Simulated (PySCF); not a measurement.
**Run report: B₂N₂H₆, excited-state calculation**

The run: excited-state calculation of B₂N₂H₆, SMILES BB(N)N. Method and program: TDDFT PBE0/pcSseg-2, vertical, gas phase, core orbitals frozen in the response (PySCF 2.14.0).

The geometry comes from this level: GFN2-xTB. It belongs to a series of runs on one base structure; here: PBE0/pcSseg-2; 3 states.

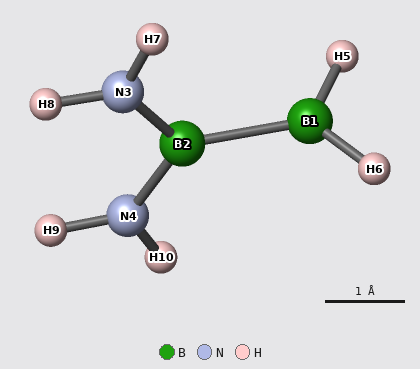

**Figure 1.** The structure as given in the input (ball-and-stick view, seen at a tilt; atoms are numbered from 1 in the order of the input). Bond lengths as drawn: B–B 1.67 Å, B–H 1.17 Å, B–N 1.41 Å and H–N 1.00 to 1.01 Å.

Input file:
```
{"job": {"kind": "uv", "xc": "PBE0", "basis": "pcSseg-2", "nstates": 3, "ntriplets": 5, "tda": false}, "charge": 0, "multiplicity": 1}
B      1.482450    -0.609959     0.141818
B     -0.054726     0.022882    -0.007923
N     -0.280362     1.410625    -0.145254
N     -1.204387    -0.797956    -0.003919
H      2.123967    -0.940763    -0.784506
H      2.007011    -0.757088     1.182053
H      0.450585     2.097326    -0.162099
H     -1.197690     1.813450    -0.237023
H     -2.139495    -0.437220    -0.091579
H     -1.178471    -1.796644     0.085904
```

The first line tells a small driver script what to run in PySCF; the rest is the geometry in Å.

Run on 1 CPU thread, shared host.

Launch command:
```bash
OMP_NUM_THREADS=1 python <driver script> task.json out
```

What the program printed:
```
coarse grid: 8016 points
cycle   1  E = -162.6441289161  dE =  2.571e-01  |g| = 5.245e-01  |ddm| = 1.980e+00
cycle   2  E = -162.6120013282  dE =  3.213e-02  |g| = 6.660e-01  |ddm| = 7.555e-01
cycle   3  E = -162.7092313675  dE = -9.723e-02  |g| = 4.728e-02  |ddm| = 4.023e-01
cycle   4  E = -162.7097032390  dE = -4.719e-04  |g| = 2.073e-02  |ddm| = 4.921e-02
cycle   5  E = -162.7098162719  dE = -1.130e-04  |g| = 2.150e-03  |ddm| = 1.704e-02
cycle   6  E = -162.7098176972  dE = -1.425e-06  |g| = 5.833e-04  |ddm| = 2.771e-03
final grid: 76632 points
cycle   7  E = -162.7162845694  dE = -6.758e-05  |g| = 7.834e-03  |ddm| = 2.972e-02
cycle   8  E = -162.7162766577  dE =  7.912e-06  |g| = 1.018e-02  |ddm| = 9.352e-03
cycle   9  E = -162.7162978193  dE = -2.116e-05  |g| = 5.603e-04  |ddm| = 4.976e-03
cycle  10  E = -162.7162979075  dE = -8.819e-08  |g| = 1.781e-04  |ddm| = 6.418e-04
cycle  11  E = -162.7162979157  dE = -8.237e-09  |g| = 3.968e-05  |ddm| = 1.570e-04
cycle  12  E = -162.7162979161  dE = -3.628e-10  |g| = 1.011e-05  |ddm| = 3.514e-05
```

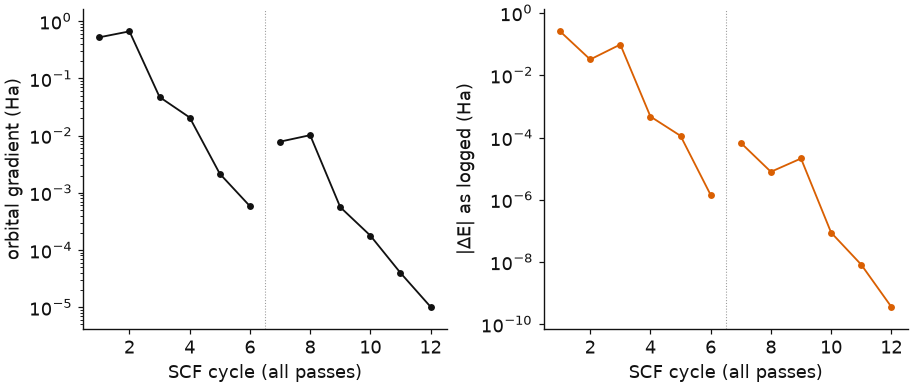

**Figure 2.** Convergence of the self-consistent field: orbital gradient and size of the energy change against the SCF cycle. The dotted line marks the change from a coarse to the final integration grid. The first 6 cycles use a coarse grid, the final grid takes over at cycle 7, and the field converges after 12 cycles in all.

```
converged SCF energy = -162.7162979161

Static polarisability (au): isotropic 44.146, principal 38.118 44.184 50.136

Singlet excitations
state   eV       nm        f      main configurations
  1   3.9900    310.7   0.00187   H->L 1.00
  2   4.6560    266.3   0.00144   H-1->L 0.99
  3   5.2845    234.6   0.00000   H-2->L 0.91, H-3->L 0.09

Triplet excitations (Tamm-Dancoff, eV): 3.7870 3.9139 4.6974 5.8008 6.1208
```

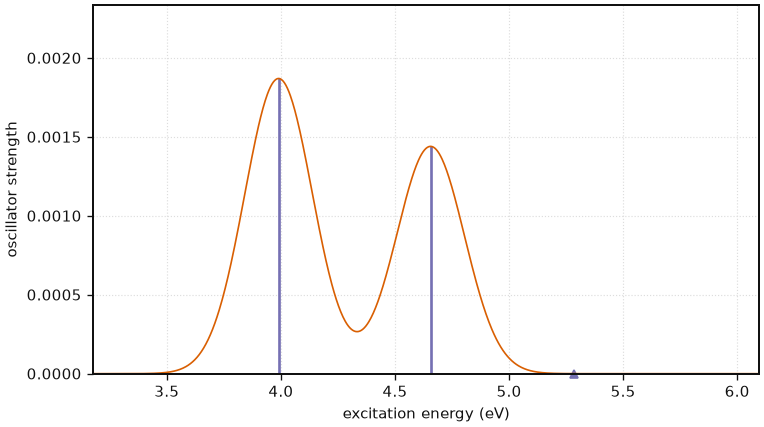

**Figure 3.** Computed excitations as sticks (degenerate states added up, dark ones marked on the axis), with a Gaussian envelope of 0.35 eV full width at half maximum, scaled to the tallest. Of the 3 states the lowest lies at 3.99 eV (f = 0.002); the strongest line is at 3.99 eV, or 311 nm (f = 0.002).

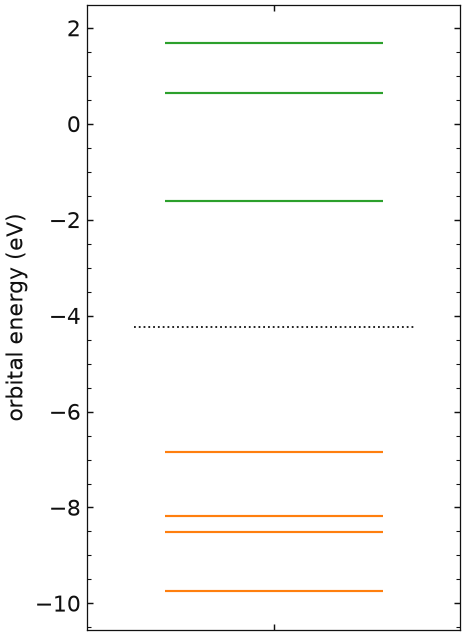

**Figure 4.** Orbital energies near the frontier; the dotted line parts filled from empty levels, and levels within 0.02 eV of each other stand side by side. Highest filled −6.85 eV, lowest empty −1.60 eV, 5.25 eV apart.

Summary:

```tsv
quantity	value
outcome	converged
total energy	−162.716298 hartree
HOMO	−6.85 eV
LUMO	−1.60 eV
dipole moment	1.48 D
mean polarisability	44.15 a.u.
lowest singlet excitation	3.99 eV
wall time	36 s
peak memory	0.76 GiB
```

Notes:

Settings chosen away from the usual ones: PBE0/pcSseg-2; 3 states.

Hardware: one thread of Intel Xeon at 2.5 GHz. The machine was shared with other jobs.
